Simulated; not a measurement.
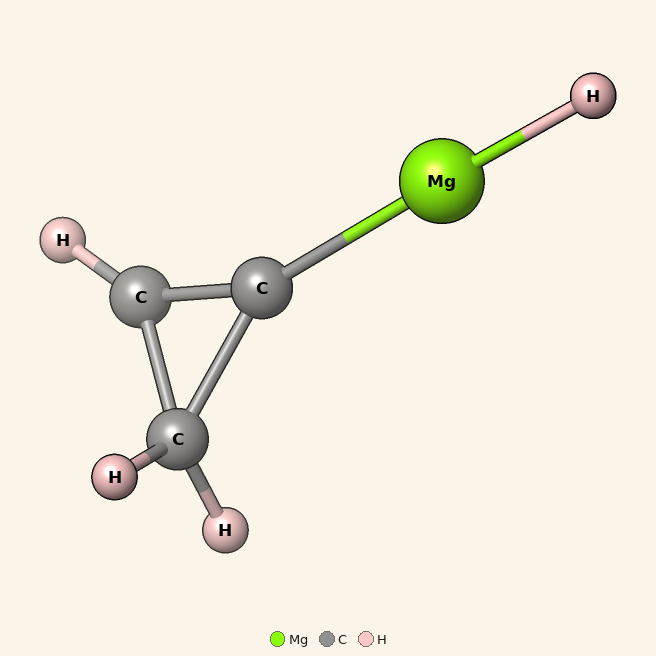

Depth is shown by fading: the farther an atom, the more it takes the colour of the background. The geometry was computed by an optimisation with PBE0-D4/def2-TZVP. No frequency run is at hand to confirm it as a minimum.

> Which symmetry elements does this geometry have?

It has 1 mirror plane, so the point group is Cs. The group has 2 operations. The geometry is achiral, and symmetry allows a dipole moment.

Time and hardware: the PBE0-D4/def2-TZVP run behind this (8 atoms in its input) needed 14 s of wall time on 2 threads of Arm Neoverse V2. The host was shared, and the program was a development build.
